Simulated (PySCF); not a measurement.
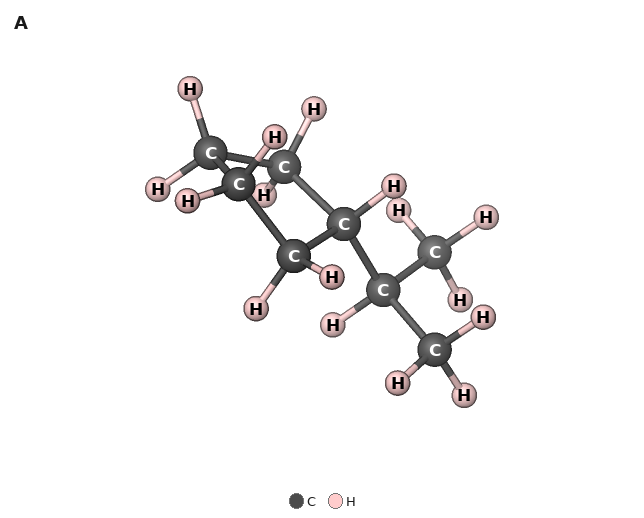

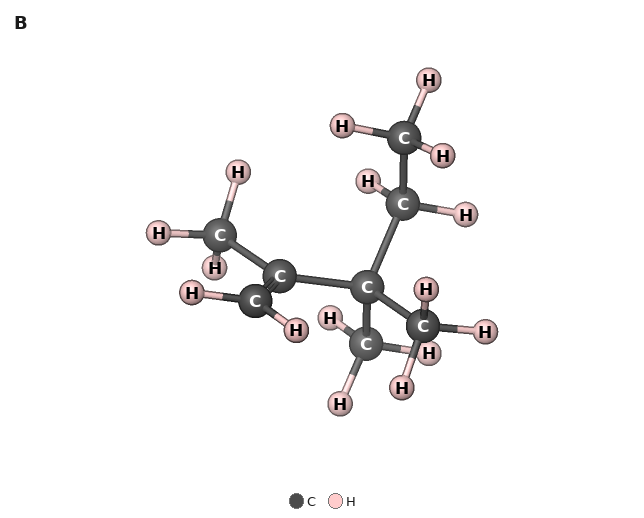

2 stationary structures of one formula. Geometries: PBE0-D3(BJ)/def2-SVP. Electronic energies: PBE0-D3(BJ)/def2-SVP (PySCF 2.14.0), without zero-point energy. No frequency run is at hand to confirm each as a minimum. Each is one conformer, not always the lowest.

Which is lowest in energy, and by how much?

A is lowest; B lies 18.8 kcal/mol above it. A is `CC(C)C1CCCC1`, B is `C=C(C)C(C)(C)CC`.

Timing: of two timed runs behind this (PBE0-D3(BJ)/def2-SVP geometry optimisation; inputs of 24 atoms), the shorter needed 3.1 min of wall time and the longer 6.7 min, on one thread (processor not recorded).
